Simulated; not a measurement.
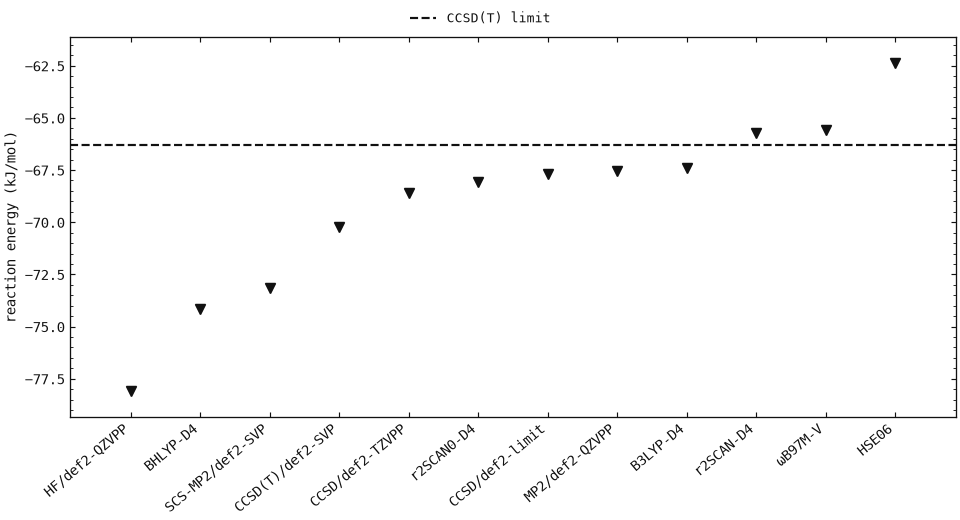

Electronic reaction energy of BSiNH₅F (FBN[SiH3]) + InH₂OBr ([OH][InH][Br]) → InSiH₄OBr ([SiH3][O][InH][Br]) + BNH₃F (NBF) (SMILES in brackets) at several levels (functionals in def2-TZVPP unless a basis is named), isolated molecules at PBE0-D4 triple-zeta geometries, minima by their frequencies, no zero-point or thermal terms. The line is frozen-core CCSD(T) at the basis limit (MP2 extrapolated from triple and quadruple zeta, plus CCSD(T) less MP2 in a smaller set). No dispersion term is added to HSE06. The distance of SCS-MP2/def2-SVP, CCSD(T)/def2-SVP, CCSD/def2-TZVPP and MP2/def2-QZVPP to the limit includes basis error. Core potentials past Kr.

Question: What range do the values span, the line included?

Answer: From −78.1 kJ/mol (HF/def2-QZVPP) to −62.4 kJ/mol (HSE06).

Question: What do zero-point energy and temperature add?

Answer: Zero-point change 1.8 kJ/mol; at 298.15 K and 1 bar the CCSD(T) limit plus thermal terms gives an enthalpy of reaction of −63.7 and a free energy of −65.7 kJ/mol (harmonic PBE0-D4 modes, ideal gas).

Known limits of this run: no scalar relativity up to krypton; outer-core shells are correlated without core-valence functions, which makes the correlated values less sure; spin-orbit coupling is left out, and with In it can shift these values; one conformer of each flexible molecule.
